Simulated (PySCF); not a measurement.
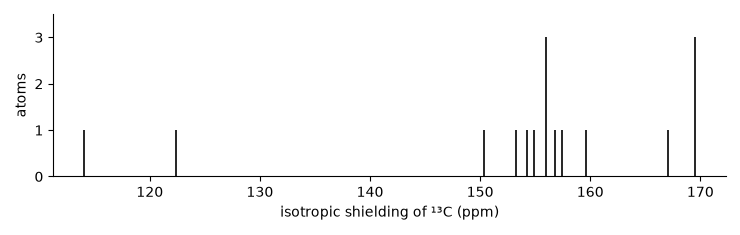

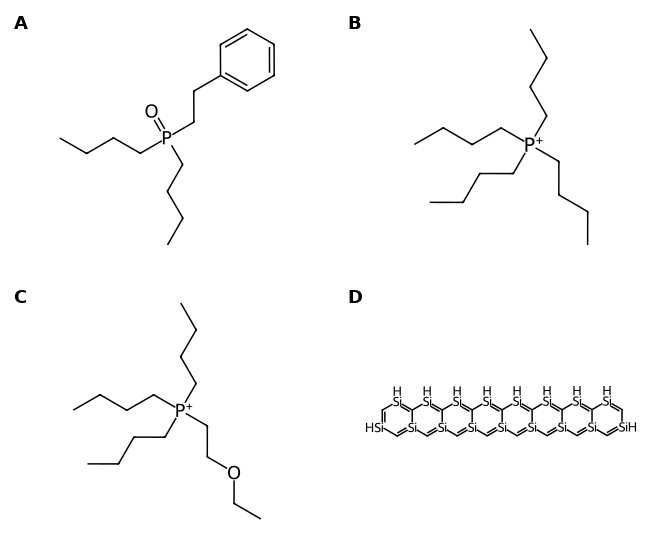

The sticks are computed shieldings of one of the molecules, for one fixed geometry (GFN2-xTB) without averaging over rotations. Low shielding means a high chemical shift. Method: GIAO KT3/pcSseg-1 NMR shielding, non-relativistic, gas phase (PySCF 2.14.0).

Which molecule gives this pattern?

Answer. C, `CCCC[P+](CCCC)(CCCC)CCOCC`. Its 16 C atoms give lines at 114.0, 122.4, 150.3, 153.2, 154.2, 154.9, 156.0 (3 atoms), 156.8, 157.4, 159.6, 167.1, 169.5 (3 atoms) ppm.

The geometry is semi-empirical. Around P, Si such bond lengths and angles can be off by a tenth of an ångström or more and by several degrees, and values that hang on the shape move with them.

Cost: 4 timed runs behind this (KT3/pcSseg-1 NMR shielding; inputs of 45 to 54 atoms) took 36 to 85 s of wall time each, on 1 to 4 threads of Arm Neoverse V1 or Arm Neoverse V2. The hosts were shared with other jobs, which can slow a run.
